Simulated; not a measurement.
# Phonon sideband, S = 28.4

A model of a colour centre with displaced harmonic modes; the modes are chosen for illustration and stand for no material. The left panel shows six vibrations and how strongly an electronic transition excites each, the right one the spectrum that follows at 77 K. The transition without any vibration lies at 8.080 eV (dashed).

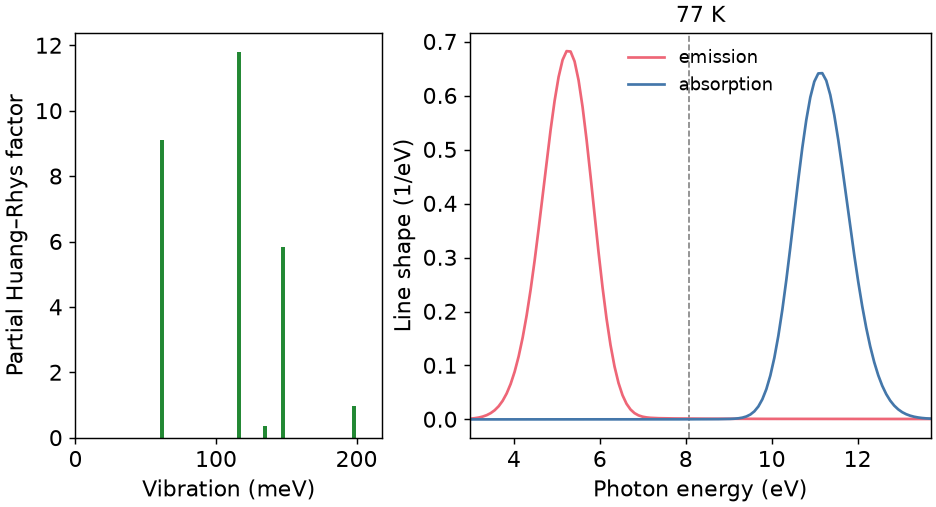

The Huang–Rhys factors add up to 28.44, the mean number of quanta that the transition leaves behind at low temperature. The mode at 116.1 meV carries the largest part of the relaxation energy, which is 3.08 eV in all. At absolute zero the zero-phonon line has a share exp(−28.44) = 4.4 × 10⁻¹³ of the line shape, before the factor of the photon energy that emission and absorption add, so the spectrum is all sideband. Emission peaks at 5.225 eV and absorption at 11.177 eV, on either side of the zero-phonon line.

Values given without a source come from calculations.

The run (sum-sidebands (post-processing)) took 1.1 s on 1 thread of Arm Neoverse N1, shared host.
